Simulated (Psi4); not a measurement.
**SnH$_{2}$: excited-state calculation**

- system: SnH$_{2}$, SMILES [H][Sn][H]
- method: TDDFT (HSE03)/def2-TZVPD, RKS, core potentials def2 (Psi4 1.11)

The geometry comes from this level: GFN2-xTB.

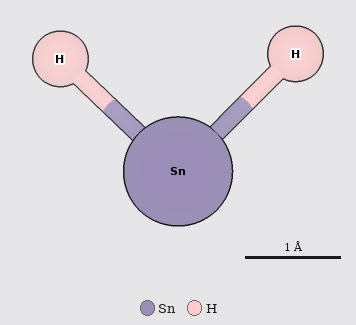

*The structure as given in the input (ball-and-stick view, seen at a tilt). Sticks mark near contacts.*

Input (job.py):
```python
import psi4

psi4.set_memory('1600 MB')
psi4.set_num_threads(1)
psi4.set_output_file('run.log', False)

geom = psi4.geometry("""
0 1
Sn     0.005160    -0.008860    -0.870070
H      1.236480    -0.017770     0.442810
H     -1.241640     0.026630     0.427260
symmetry c1
no_reorient
no_com
""")

psi4.set_options(dict(basis='def2-TZVPD', save_jk=True))

from psi4.driver.procrouting.response.scf_response import tdscf_excitations
E, wfn = psi4.energy('hse03', molecule=geom, return_wfn=True)
states = tdscf_excitations(wfn, states=3, tda=False)
for k, s in enumerate(states, 1):
    print(f"root {k}: {s['EXCITATION ENERGY'] * 27.211386:.4f} eV  f = {s['OSCILLATOR STRENGTH (LEN)']:.4f}  {s['SYMMETRY']}")
print('E =', round(E, 9))
for k, v in sorted(psi4.core.scalar_variables().items()):
    print(f'{k:45s} {v:18.10f}')
```

Run on 1 thread of Intel Xeon (Granite Rapids), 16 GiB of memory available, shared host.

Launched with:
```bash
python job.py
```

Output:
```
gio,

    h
    h
    h

    -----------------------------------------------------------------------

    Memory:     1.5 GiB
    Threads:    1
                ecpint, einsums, f̶o̶r̶t̶e̶, gauxc, gcp, g̶d̶m̶a̶, geometric, g̶p̶u̶_̶d̶f̶c̶c̶,
                i̶n̶t̶e̶g̶r̶a̶t̶o̶r̶x̶x̶, i̶p̶i̶, libefp, m̶d̶i̶, m̶p̶2̶d̶, m̶r̶c̶c̶, ooo,
                o̶p̶e̶n̶f̶e̶r̶m̶i̶o̶n̶p̶s̶i̶4̶, pcmsolver, p̶s̶i̶4̶f̶o̶c̶k̶c̶i̶, p̶s̶i̶x̶a̶s̶,
                p̶y̶e̶i̶n̶s̶u̶m̶s̶, r̶e̶s̶p̶, s̶i̶m̶i̶n̶t̶, s̶n̶s̶m̶p̶2̶,
                v̶2̶r̶d̶m̶_̶c̶a̶s̶s̶c̶f̶

   => Loading Basis Set <=

    Name: DEF2-TZVPD
    Role: ORBITAL
    Keyword: BASIS

    !!!  WARNING: ECP capability is in beta. Please check occupations closely.  !!!

         ---------------------------------------------------------
                                   SCF
                              RKS Reference
                        1 Threads,   1525 MiB Core
         ---------------------------------------------------------

  ==> Geometry <==

    Molecular point group: c1
    Full point group: C1

    Geometry (in Angstrom), charge = 0, multiplicity = 1:

       Center              X                  Y                   Z               Mass
    ------------   -----------------  -----------------  -----------------  -----------------
         SN           0.005160000000    -0.008860000000    -0.870070000000   119.902201630000
         H            1.236480000000    -0.017770000000     0.442810000000     1.007825032230
         H           -1.241640000000     0.026630000000     0.427260000000     1.007825032230

  Running in c1 symmetry.

  Rotational constants: A =      5.44553  B =      0.18492  C =      0.17884 [cm^-1]
  Rotational constants: A = 163252.90365  B =   5543.70312  C =   5361.63403 [MHz]
  Nuclear repulsion =   13.150224996113383

  Charge       = 0
  Multiplicity = 1
  Electrons    = 24
  Nalpha       = 12
  Nbeta        = 12

  ==> Algorithm <==

  SCF Algorithm Type is DF.
  DIIS enabled.
  MOM disabled.
  Fractional occupation disabled.
  Guess Type is SAD.
  Energy threshold   = 1.00e-06
  Density threshold  = 1.00e-06
  Integral threshold = 1.00e-12

  ==> Primary Basis <==

  Basis Set: DEF2-TZVPD
    Blend: DEF2-TZVPD
    Number of shells: 28
    Number of basis functions: 74
    Number of Cartesian functions: 84
    Spherical Harmonics?: true
    Max angular momentum: 3

  Core potential: DEF2-TZVPD
    Number of shells: 4
    Number of ECP primitives: 18
    Number of ECP core electrons: 28
    Max angular momentum: 3

  ==> DFT Potential <==

   => LibXC <=

    Version 7.1.2

   => Composite Functional: HSE03 <=

    HSE03 Hyb-GGA Exchange-Correlation Functional

    Deriv               =              1
    GGA                 =           TRUE
    Meta                =          FALSE

    Exchange Hybrid     =           TRUE
    MP2 Hybrid          =          FALSE

   => Exchange Functionals <=

    1.0000   short-range part of the PBE (default w=0 gives PBEh) [omega = 0.1061]
    -0.2500   short-range part of the PBE (default w=0 gives PBEh) [omega = 0.1061]

   => Exact (HF) Exchange <=

    -0.2500            HF,LR [omega = 0.1061]
    0.2500               HF

   => Correlation Functionals <=

    1.0000   Perdew, Burke & Ernzerhof

   => LibXC Density Thresholds  <==

    XC_HYB_GGA_XC_HSE03:  1.00E-15

   => Molecular Quadrature <=

    Radial Scheme          =       TREUTLER
    Pruning Scheme         =           NONE
    Nuclear Scheme         =       TREUTLER

    Blocking Scheme        =         OCTREE
    BS radius alpha        =              1
    Pruning alpha          =              1
    Radial Points          =             75
    Spherical Points       =            302
    Total Points           =          66148
    Total Blocks           =            565
    Max Points             =            256
    Max Functions          =             74
    Weights Tolerance      =       1.00E-15

   => Loading Basis Set <=

    Name: (DEF2-TZVPD AUX)
    Role: JKFIT
    Keyword: DF_BASIS_SCF

  ==> Integral Setup <==

  DFHelper Memory: AOs need 0.033 GiB; user supplied 0.987 GiB.
  SCF_SUBTYPE=INCORE selected. In-core MEM_DF algorithm will be used.
  Using in-core AOs.

  ==> MemDFJK: Density-Fitted J/K Matrices <==

    J tasked:                   Yes
    K tasked:                   Yes
    wK tasked:                  Yes
    Omega:                1.061E-01
    Memory [MiB]:              1010
    Algorithm:                 Core
    Schwarz Cutoff:           1E-12
    Mask sparsity (%):       0.0000
    Fitting Condition:        1E-10

   => Auxiliary Basis Set <=

  Basis Set: (DEF2-TZVPD AUX)
    Blend: DEF2-UNIVERSAL-JKFIT
    Number of shells: 58
    Number of basis functions: 254
    Number of Cartesian functions: 349
    Spherical Harmonics?: true
    Max angular momentum: 5

  Cached 100.0% of DFT collocation blocks in 0.131 [GiB].

  Minimum eigenvalue in the overlap matrix is 1.5871813519E-03.
  Reciprocal condition number of the overlap matrix is 3.0638539594E-04.
    Using symmetric orthogonalization.

  ==> Pre-Iterations <==

  SCF Guess: Superposition of Atomic Densities via on-the-fly atomic UHF (no occupation information).

   -------------------------
    Irrep   Nso     Nmo
   -------------------------
     A         74      74
   -------------------------
    Total      74      74
   -------------------------

  ==> Iterations <==

                           Total Energy        Delta E     RMS |[F,P]|

   @DF-RKS iter SAD:  -214.53382085818473   -2.14534e+02   0.00000e+00
   @DF-RKS iter   1:  -215.53648387041397   -1.00266e+00   8.44926e-03 ADIIS/DIIS
   @DF-RKS iter   2:  -215.58304471434565   -4.65608e-02   9.03608e-03 ADIIS/DIIS
   @DF-RKS iter   3:  -215.71795326930470   -1.34909e-01   2.93064e-04 ADIIS/DIIS
   @DF-RKS iter   4:  -215.71823592008337   -2.82651e-04   1.60205e-04 ADIIS/DIIS
   @DF-RKS iter   5:  -215.71830068836721   -6.47683e-05   3.73719e-05 DIIS
   @DF-RKS iter   6:  -215.71830452801947   -3.83965e-06   9.97466e-07 DIIS
   @DF-RKS iter   7:  -215.71830453689844   -8.87897e-09   4.82164e-07 DIIS
  Energy and wave function converged.

  ==> Post-Iterations <==

   Electrons on quadrature grid:
      Ntotal   =   24.0000114181 ; deviation = 1.142e-05

    Orbital Energies [Eh]
    ---------------------

    Doubly Occupied:

       1A     -5.138530     2A     -3.479389     3A     -3.466343
       4A     -3.463024     5A     -1.040784     6A     -1.036718
       7A     -1.033707     8A     -1.025697     9A     -1.022081
      10A     -0.479694    11A     -0.290899    12A     -0.242851

    Virtual:

      13A     -0.132819    14A     -0.016336    15A     -0.008676
      16A      0.035526    17A      0.052458    18A      0.053474
      19A      0.054197    20A      0.071357    21A      0.071672
      22A      0.096020    23A      0.119132    24A      0.123787
      25A      0.196415    26A      0.202602    27A      0.212031
      28A      0.230984    29A      0.250159    30A      0.270116
      31A      0.280463    32A      0.294491    33A      0.299136
      34A      0.333119    35A      0.377419    36A      0.393202
      37A      0.466902    38A      0.479886    39A      0.689059
      40A      0.720467    41A      0.752946    42A      0.758674
      43A      0.759524    44A      0.761946    45A      0.810649
      46A      0.817773    47A      0.975672    48A      1.006616
      49A      1.177851    50A      1.179520    51A      1.184241
      52A      1.193361    53A      1.209395    54A      1.632046
      55A      1.694121    56A      1.704122    57A      1.805258
      58A      2.058708    59A      2.231089    60A      2.250860
      61A      2.280753    62A      2.298795    63A      2.301191
      64A      2.336010    65A      2.373869    66A      2.474250
      67A      2.679054    68A      2.745844    69A      3.247388
      70A     36.116280    71A     36.753438    72A     36.923403
      73A     36.958570    74A    113.530930

    Final Occupation by Irrep:
              A
    DOCC [    12 ]
    NA   [    12 ]
    NB   [    12 ]

  @DF-RKS Final Energy:  -215.71830453689844

   => Energetics <=

    Nuclear Repulsion Energy =             13.1502249961133835
    One-Electron Energy =                -403.6887833853508027
    Two-Electron Energy =                 189.7354356626274523
    DFT Exchange-Correlation Energy =     -14.9151818102884608
    Empirical Dispersion Energy =           0.0000000000000000
    VV10 Nonlocal Energy =                  0.0000000000000000
    Total Energy =                       -215.7183045368984438

Computation Completed

Properties will be evaluated at   0.000000,   0.000000,   0.000000 [a0]

Properties computed using the SCF density matrix

 Multipole Moments:

 ------------------------------------------------------------------------------------
     Multipole            Electronic (a.u.)      Nuclear  (a.u.)        Total (a.u.)
 ------------------------------------------------------------------------------------

 L = 1.  Multiply by 2.5417464519 to convert [e a0] to [Debye]
 Dipole X            :         -0.2027043            0.2047707            0.0020665
 Dipole Y            :          0.3476177           -0.3516024           -0.0039848
 Dipole Z            :         34.1398866          -34.5280742           -0.3881876
 Magnitude           :                                                    0.3882135

 ------------------------------------------------------------------------------------

	total time  =          3 seconds =       0.05 minutes

******************************************************************************************
**********                               WARNING                                **********
**********       The names of excited state variables changed between 1.5       **********
**********     and 1.6. For a quick solution, remove the symmetry specifier     **********
**********   from the variable name. For full details, see 'Notes on Psivars'   **********
**********                        in the documentation.                         **********
******************************************************************************************

         ---------------------------------------------------------
                         TDSCF excitation energies
         ---------------------------------------------------------

  ==> Options <==

     Residual threshold  : 1.0000e-04
     Initial guess       : denominators
     Reference           : RHF
     Solver type         : RPA (Hamiltonian)

  ==> Requested Excitations <==

      3 singlet states with A symmetry

  ==> Seeking the lowest 3 singlet states with A symmetry

                        Generalized Hamiltonian Solver

  ==> Options <==

    Max number of iterations        = 60
    Eigenvector tolerance           = 1.0000e-04
    Max number of expansion vectors = 600

  => Iterations <=
                              Max[D[value]]     Max[|R|]   # vectors
  HamiltonianSolver iter   1:   2.20370e-01  2.01763e-01     12
  HamiltonianSolver iter   2:   7.22791e-03  4.44387e-02     18
  HamiltonianSolver iter   3:   3.38835e-04  7.39613e-03     24
  HamiltonianSolver iter   4:   6.58344e-06  2.24312e-03     30
  HamiltonianSolver iter   5:   5.91107e-07  7.06449e-04     36
  HamiltonianSolver iter   6:   4.61464e-08  1.55624e-04     38
  HamiltonianSolver iter   7:   4.21125e-09  4.98176e-05     40      Converged

******************************************************************************************
**********                               WARNING                                **********
**********  Length-gauge rotatory strengths are **NOT** gauge-origin invariant  **********
******************************************************************************************

                                    Excitation Energy         Total Energy        Oscillator Strength             Rotatory Strength
     #   Sym: GS->ES (Trans)        au              eV              au          au (length)    au (velocity)    au (length)    au (velocity)
    ---- -------------------- --------------- --------------- --------------- --------------- --------------- --------------- ---------------
     1        A->A (1 A)       0.08983         2.44436        -215.62848       0.0134          0.0133          0.0000         -0.0000
     2        A->A (1 A)       0.13037         3.54761        -215.58793       0.0000          0.0000         -0.0000          0.0000
     3        A->A (1 A)       0.21919         5.96443        -215.49912       0.2402          0.2455         -0.0000         -0.0000

Contributing excitations and de-excitations
Only contributions with abs(coeff) > 1.00e-01 will be printed:

Excited State    1 (1 A):   0.08983 au   507.23 nm f = 0.0134
  Sums of squares: Xssq =  1.010136e+00; Yssq =  1.013617e-02; Xssq - Yssq =  1.000000e+00
     12a  ->  13a     1.001663 (100.333%)

Excited State    2 (1 A):   0.13037 au   349.49 nm f = 0.0000
  Sums of squares: Xssq =  1.001127e+00; Yssq =  1.126692e-03; Xssq - Yssq =  1.000000e+00
     11a  ->  13a    -0.999770 (99.954%)

Excited State    3 (1 A):   0.21919 au   207.87 nm f = 0.2402
  Sums of squares: Xssq =  1.000712e+00; Yssq =  7.116699e-04; Xssq - Yssq =  1.000000e+00
     11a  ->  14a     0.160980 ( 2.591%)
     12a  ->  15a    -0.984007 (96.827%)

******************************************************************************************
**********                               WARNING                                **********
**********       The names of excited state variables changed between 1.5       **********
**********     and 1.6. For a quick solution, remove the symmetry specifier     **********
**********   from the variable name. For full details, see 'Notes on Psivars'   **********
**********                        in the documentation.                         **********
******************************************************************************************
```

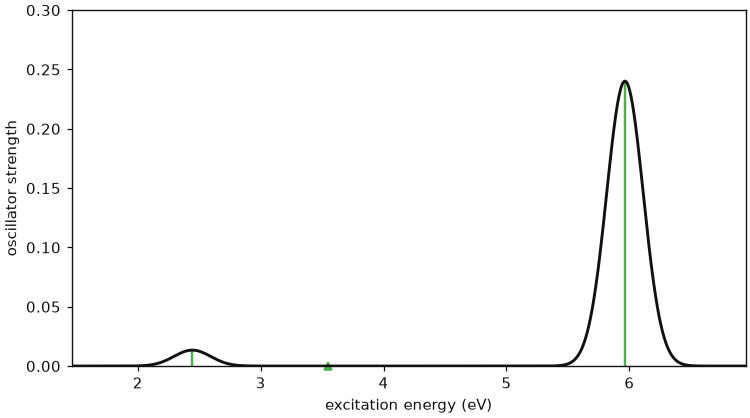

*Computed excitations as sticks (degenerate states added up, dark ones marked on the axis), with a Gaussian envelope of 0.35 eV full width at half maximum, scaled to the tallest.*

Of the 3 states the lowest lies at 2.44 eV (f = 0.013); the strongest line is at 5.96 eV, or 208 nm (f = 0.240).

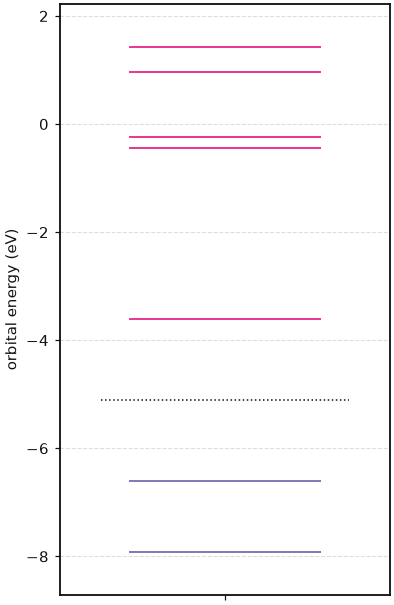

*Orbital energies near the frontier; the dotted line parts filled from empty levels, and levels within 0.02 eV of each other stand side by side.*

Highest filled −6.61 eV, lowest empty −3.61 eV, 3.00 eV apart.

Results in brief:

```tsv
quantity	value
outcome	converged
total energy	−215.718305 hartree
basis functions	74
HOMO	−6.61 eV
LUMO	−3.61 eV
dipole moment	0.99 D
lowest excitation	2.44 eV
wall time	9.6 s
peak memory	0.37 GiB
```
